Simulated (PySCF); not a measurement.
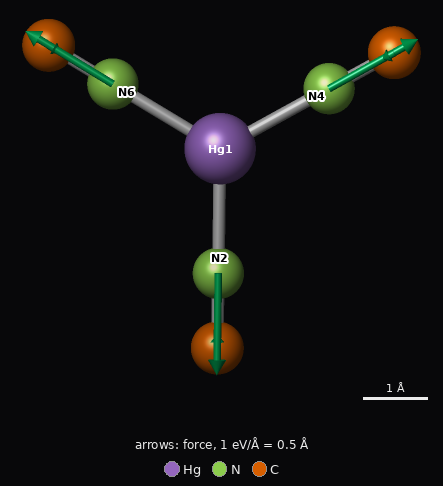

Starting geometry of HgC$_{3}$N$_{3}$ (charge −1) with the computed forces as green arrows. Style: ball-and-stick. Shown face on.

Computed with RKS PBE0, Hg def2-SVP with ECP60, N def2-SVP, C def2-SVP; non-relativistic Hamiltonian with scalar-relativistic core potentials; density fitting (PySCF 2.14.0). Settings: symmetry kept (D3h).

Q: Is this structure relaxed? If not, where do the atoms go?

A: It isn't relaxed: the largest force vector, on N atoms, is 3.23 eV/Å. The final displacements follow the starting forces only in part (cosine between the two patterns 0.61). The energy falls by 12.6 kcal/mol in 5 geometry steps. The largest force component goes from 3.2 to 0.0031 eV/Å. The largest moves after the best rigid fit, 0.15 Å, are those of N atoms. By element the largest moves are N 0.15 Å, C 0.14 Å. Hg stays in place. Some distances before and after: Hg–N 1.972 → 2.119 Å. The run took 38 s on 2 threads of Arm Neoverse V2 (shared host), peak memory 0.77 GiB.

Limits of the set-up: the basis has no diffuse functions, which an anion needs.
